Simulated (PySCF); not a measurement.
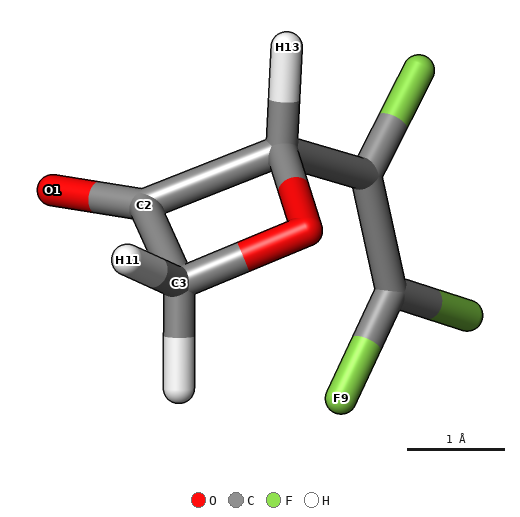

**Figure 1.** The structure as given in the input (stick view, seen at a tilt; atoms are numbered from 1 in the order of the input). Bond lengths as drawn: C–C 1.33 to 1.54 Å, C–F 1.32 to 1.34 Å, C–H 1.09 to 1.10 Å and C–O 1.19 to 1.43 Å.

**Run report: C$_{5}$H$_{3}$F$_{3}$O$_{2}$, NMR shielding calculation**

C$_{5}$H$_{3}$F$_{3}$O$_{2}$, computed with GIAO PBE0/pcSseg-1 NMR shielding, non-relativistic, IEF-PCM chloroform (PySCF 2.14.0).

The geometry comes from this level: GFN2-xTB. It belongs to a series of runs on one base structure; here: solvent chloroform; PBE0/pcSseg-1; aux def2-qzvpp-jkfit. Figures and captions count atoms from 1; the log counts them from 0 in places.

## The input
```
{"job": {"kind": "nmr", "xc": "PBE0", "basis": "pcSseg-1", "solvent": "chloroform", "pop": true, "scf": {"aux": "def2-qzvpp-jkfit"}}, "charge": 0, "multiplicity": 1}
O      1.315793    -1.853224     0.645296
C      1.126843    -0.717439     0.358052
C      1.697149     0.305151    -0.589060
O      0.727747     1.263611    -0.147674
C      0.132399     0.369823     0.798437
C     -1.320260     0.096231     0.575947
F     -2.108399     0.194504     1.658791
C     -1.862374    -0.227637    -0.595014
F     -1.151515    -0.371017    -1.702488
F     -3.141868    -0.450714    -0.820978
H      2.723244     0.619570    -0.382050
H      1.591158     0.062309    -1.649636
H      0.265695     0.709318     1.832649
```

The first line tells a small driver script what to run in PySCF; the rest is the geometry in Å.

Run as:
```bash
OMP_NUM_THREADS=1 python <driver script> task.json out
```

## Log
```
final grid: 129384 points
cycle   1  E = -641.2739709801  dE =  2.010e+00  |g| = 1.134e+00  |ddm| = 3.479e+00
cycle   2  E = -640.7233968964  dE =  5.506e-01  |g| = 2.087e+00  |ddm| = 2.425e+00
cycle   3  E = -641.4937388143  dE = -7.703e-01  |g| = 2.140e-01  |ddm| = 1.751e+00
cycle   4  E = -641.5000226354  dE = -6.284e-03  |g| = 1.218e-01  |ddm| = 2.275e-01
cycle   5  E = -641.5026334511  dE = -2.611e-03  |g| = 1.511e-02  |ddm| = 8.788e-02
cycle   6  E = -641.5026686339  dE = -3.518e-05  |g| = 6.860e-03  |ddm| = 1.533e-02
cycle   7  E = -641.5026763720  dE = -7.738e-06  |g| = 1.394e-03  |ddm| = 5.061e-03
cycle   8  E = -641.5026766500  dE = -2.780e-07  |g| = 5.286e-04  |ddm| = 1.442e-03
cycle   9  E = -641.5026767060  dE = -5.603e-08  |g| = 8.594e-05  |ddm| = 5.878e-04
cycle  10  E = -641.5026767071  dE = -1.106e-09  |g| = 4.509e-05  |ddm| = 9.847e-05
cycle  11  E = -641.5026767075  dE = -3.724e-10  |g| = 1.002e-05  |ddm| = 4.114e-05
converged SCF energy = -641.5026767075

GIAO shielding tensors (ppm)
atom      isotropic    diamagn.    paramagn.     s11        s22        s33       span
  0 O     -292.295     398.952    -691.248   -807.920   -376.930    307.964   1115.884
  1 C      -24.885     249.823    -274.708   -109.595    -49.131     84.071    193.665
  2 C       92.499     252.358    -159.858     43.598     93.039    140.861     97.263
  3 O      315.950     398.135     -82.185    260.897    305.833    381.120    120.223
  4 C       84.735     252.969    -168.234     41.966     86.536    125.705     83.739
  5 C       49.885     252.566    -202.681     13.206     48.123     88.327     75.122
  6 F      357.784     470.737    -112.953    307.437    377.826    388.090     80.653
  7 C       17.067     249.732    -232.665    -44.916     38.355     57.763    102.679
  8 F      288.327     476.056    -187.729    267.285    297.524    300.172     32.886
  9 F      267.881     468.308    -200.427    239.817    279.813    284.012     44.195
 10 H       25.942      27.610      -1.667     22.592     24.482     30.752      8.161
 11 H       25.909      29.072      -3.163     23.213     23.666     30.849      7.636
 12 H       25.418      29.269      -3.851     22.490     24.988     28.775      6.285
```

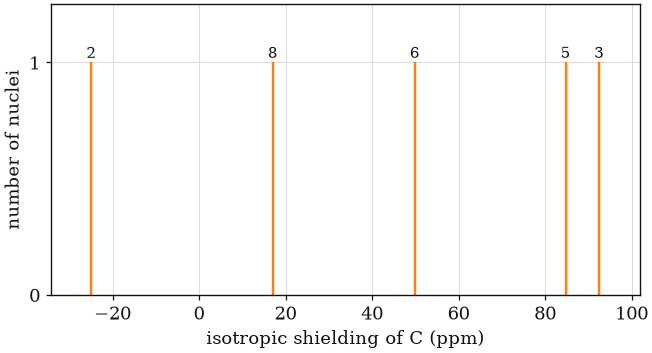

**Figure 2.** Isotropic shieldings of the carbon nuclei in this fixed geometry, labelled by atom number; shielding grows to the right, so chemical shift grows to the left. The least shielded is C2 (−24.9 ppm), the most shielded C3 (92.5 ppm).

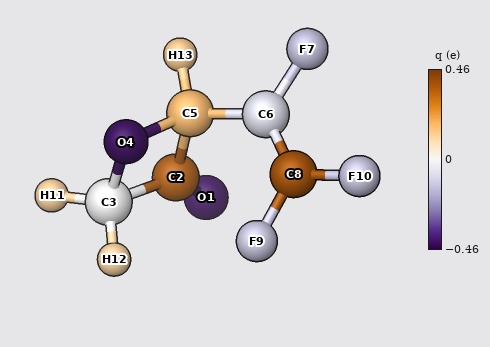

**Figure 3.** ESP-fitted charges, as the colour of each atom (ball-and-stick view, seen at a tilt; atoms are numbered from 1 in the order of the input). By element: O −0.44 to −0.43, C −0.07 to +0.39, F −0.14 to −0.12 and H +0.12 to +0.14 e.

## Summary

| quantity | value |
| --- | --- |
| outcome | converged |
| total energy | −641.502677 hartree |
| HOMO | −7.41 eV |
| LUMO | −1.30 eV |
| dipole moment | 2.10 D |
| isotropic shielding, O | −292.3 to 315.9 ppm |
| isotropic shielding, C | −24.9 to 92.5 ppm |
| isotropic shielding, F | 267.9 to 357.8 ppm |
| isotropic shielding, H | 25.4 to 25.9 ppm |
| hardware | 1 CPU thread, shared host |
| wall time | 22 s |
| peak memory | 0.92 GiB |

## Remarks

Settings chosen away from the usual ones: solvent chloroform; PBE0/pcSseg-1; aux def2-qzvpp-jkfit.

Hardware used: one thread of Arm Neoverse V2. The machine was shared with other jobs.
